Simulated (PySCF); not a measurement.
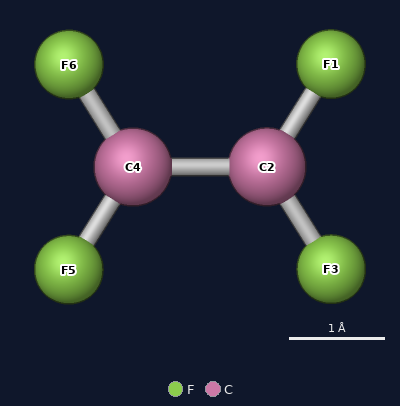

**Figure 1.** The input geometry (ball-and-stick view, seen on its broad side; atoms are numbered from 1 in the order of the input). Bond lengths as drawn: C–C 1.42 Å and C–F 1.27 Å.

**Geometry relaxation, with input and output: C2F4 (charge +1)**

The run: geometry relaxation of C2F4, charge +1, multiplicity 2, SMILES F[C](F)C(F)=[F+]. Method and program: PBE0-D3(BJ)/def2-SVP geometry optimisation, gas phase (PySCF 2.14.0).

### Input
```
{"job": {"xc": "PBE0", "basis": "def2-SVP", "d3": "d3bj", "grid": 1, "kind": "geom"}, "charge": 1, "multiplicity": 2}
F     -1.358612    -0.004706     1.097240
C     -0.706236    -0.030305     0.002238
F     -1.408166    -0.112793    -1.058647
C      0.710532     0.031592    -0.031971
F      1.364971     0.007846    -1.125678
F      1.410001     0.116328     1.030522
```

The first line tells a small driver script what to run in PySCF; the rest is the geometry in Å.

Machine: 1 CPU thread, shared host.

Launched with:
```bash
OMP_NUM_THREADS=1 python <driver script> task.json out
```

### The program's output
```
step   0  E = -474.33962856  max force = 0.032174
step   1  E = -474.32211622  max force = 0.083906
step   2  E = -474.33287060  max force = 0.073120
step   3  E = -474.34149435  max force = 0.014833
step   4  E = -474.34098567  max force = 0.017459
step   5  E = -474.34227274  max force = 0.002734
step   6  E = -474.34228874  max force = 0.000491
step   7  E = -474.34228925  max force = 0.000336
optimisation converged
```

### Trajectory as extended XYZ (Å, eV, eV/Å), 8 frames, from step=0 to step=7
```
6
Properties=species:S:1:pos:R:3:forces:R:3 step=0 energy=-12907.43874
F    -1.3586   -0.0047    1.0972    0.9188   0.0062  -0.7790
C    -0.7062   -0.0303    0.0022   -1.6545  -0.0627   0.0451
F    -1.4082   -0.1128   -1.0587    0.9732   0.0537   0.7422
C     0.7105    0.0316   -0.0320    1.6516   0.0796  -0.0347
F     1.3650    0.0078   -1.1257   -0.9232  -0.0142   0.7773
F     1.4100    0.1163    1.0305   -0.9659  -0.0627  -0.7509
6
Properties=species:S:1:pos:R:3:forces:R:3 step=1 energy=-12906.96220
F     1.4447    0.1229    0.8191   -0.1698   0.0474   1.1153
C     0.1777    0.0358    0.6720    4.3146   0.1836  -2.3169
F    -0.5522    0.0144    1.6614   -0.9357  -0.0545   0.3989
C    -0.1462   -0.0327   -0.7178   -4.2837  -0.1617   2.9223
F    -1.4253   -0.1163   -0.7713   -0.0489  -0.0740  -1.5231
F     0.5135   -0.0161   -1.7496    1.1235   0.0592  -0.5966
6
Properties=species:S:1:pos:R:3:forces:R:3 step=2 energy=-12907.25484
F     1.4620    0.1240    0.8230   -0.4527   0.0146   0.5798
C     0.1950    0.0371    0.6773    3.2037   0.1299  -1.7261
F    -0.5138    0.0180    1.6881   -0.8896  -0.0554   0.2459
C    -0.1870   -0.0346   -0.6972   -3.7600  -0.1662   1.5605
F    -1.4564   -0.1219   -0.8670    0.6950   0.0064  -0.2763
F     0.5123   -0.0147   -1.7104    1.2035   0.0707  -0.3840
6
Properties=species:S:1:pos:R:3:forces:R:3 step=3 energy=-12907.48951
F     1.5055    0.1230    0.8083   -0.7045  -0.0157   0.3592
C     0.2495    0.0374    0.6533    0.7628   0.0410  -0.3046
F    -0.5250    0.0187    1.6355    0.1511   0.0165   0.2904
C    -0.2524   -0.0351   -0.6645   -0.7462  -0.0548  -0.2820
F    -1.4977   -0.1232   -0.8758    0.5890   0.0230   0.0301
F     0.5323   -0.0129   -1.6430   -0.0520  -0.0102  -0.0931
6
Properties=species:S:1:pos:R:3:forces:R:3 step=4 energy=-12907.47567
F     1.4857    0.1239    0.8798    0.1944   0.0014  -0.7038
C     0.2569    0.0367    0.6283    0.3383   0.0607   0.8978
F    -0.4775    0.0218    1.6466   -0.6629  -0.0534  -0.1963
C    -0.2662   -0.0358   -0.6879    0.3501   0.0172   0.0535
F    -1.5029   -0.1222   -0.8787   -0.0250  -0.0181  -0.0876
F     0.5162   -0.0164   -1.6742   -0.1949  -0.0077   0.0364
6
Properties=species:S:1:pos:R:3:forces:R:3 step=5 energy=-12907.51069
F     1.4982    0.1237    0.8460   -0.0738   0.0096  -0.0798
C     0.2601    0.0376    0.6441    0.0435   0.0124   0.0842
F    -0.5069    0.0195    1.6388   -0.0460  -0.0064  -0.0154
C    -0.2598   -0.0350   -0.6752    0.1406   0.0012   0.0166
F    -1.4956   -0.1218   -0.8763   -0.0273  -0.0167   0.0010
F     0.5162   -0.0160   -1.6637   -0.0369   0.0000  -0.0065
6
Properties=species:S:1:pos:R:3:forces:R:3 step=6 energy=-12907.51113
F     1.4973    0.1240    0.8432   -0.0186   0.0160   0.0008
C     0.2596    0.0378    0.6458    0.0253   0.0046   0.0016
F    -0.5103    0.0189    1.6381   -0.0113  -0.0024   0.0013
C    -0.2566   -0.0353   -0.6742    0.0040  -0.0021  -0.0083
F    -1.4935   -0.1212   -0.8742    0.0009  -0.0176   0.0020
F     0.5157   -0.0162   -1.6649   -0.0003   0.0014   0.0026
6
Properties=species:S:1:pos:R:3:forces:R:3 step=7 energy=-12907.51114
F     1.4974    0.1240    0.8438   -0.0063   0.0173   0.0035
C     0.2600    0.0379    0.6458    0.0051   0.0024  -0.0035
F    -0.5109    0.0187    1.6374   -0.0047  -0.0015   0.0005
C    -0.2563   -0.0352   -0.6743    0.0034  -0.0031  -0.0013
F    -1.4934   -0.1212   -0.8734    0.0012  -0.0172  -0.0012
F     0.5154   -0.0163   -1.6655    0.0013   0.0020   0.0020
```

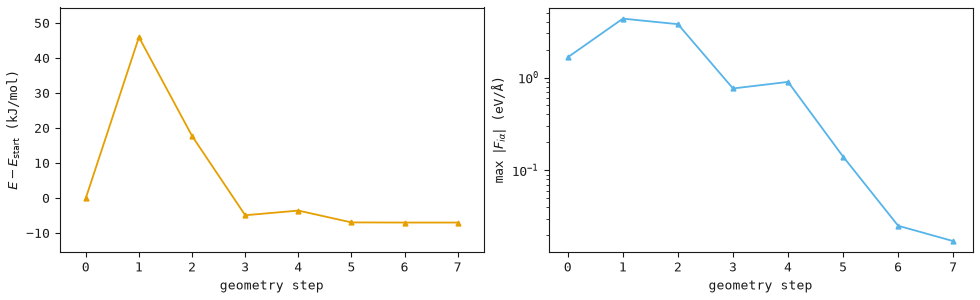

**Figure 2.** Progress of the relaxation, step by step (steps are counted from 0).

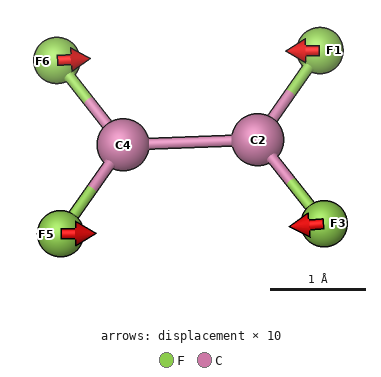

**Figure 3.** The starting structure with the displacements as red arrows, magnified 10 times (ball-and-stick view, seen at a tilt). The two geometries are laid on each other by the best rigid fit. The energy falls by 6.99 kJ/mol in 7 geometry steps. The largest force component goes from 1.7 to 0.017 eV/Å. The largest move after the best rigid fit is that of F5, 0.039 Å. By element the largest moves are F 0.039 Å, C 0.001 Å. Among the contacts that change: C2–F3 1.275 → 1.256 Å. Among the angles that change: F1–C2–F3 115.7° → 118.8°. (Atoms are counted from 1 in the order of the input.)

### Key numbers

- outcome: converged
- total energy: −474.342289 hartree
- ⟨S²⟩: 0.751
- point group: D2h
- wall time: 21 s
- peak memory: 0.36 GiB

Hardware used: one thread of Arm Neoverse V2. The machine was shared with other jobs.
